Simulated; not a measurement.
# The crystal structure of GaN

GaN (space group P6₃/mmc, No. 194), with a = 2.969 Å and c = 5.041 Å. The picture shows the structure after relaxing cell and atoms with PBEsol.

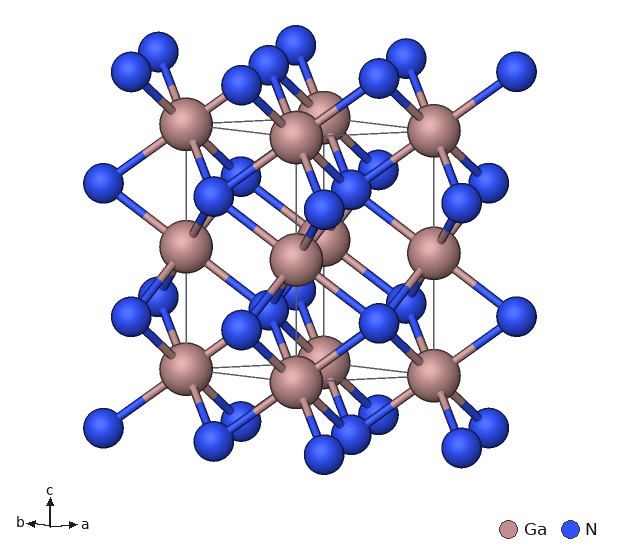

Thin lines mark the conventional cell. Atoms beyond the cell are drawn where they complete the neighbours of those inside.

**How many N atoms surround each Ga, and how are they arranged?** Six N, at the corners of an octahedron, 2.13 Å away.

**And seen from N: to which atoms is it bound?** To six Ga.

**Which formula do these two numbers give?** Each Ga has 6 bonds to N and each N has 6 to Ga, so there is 6/6 = 1 N for each Ga: GaN.

This arrangement was built for the calculation; it isn't taken from a measured crystal.

Run time: 2.6 s on 4 threads of AMD EPYC 7R13 (Zen 3), shared host (cell relaxation, PBEsol, GaN, 4 atoms, k-mesh 12×12×8, cutoff 420 eV).
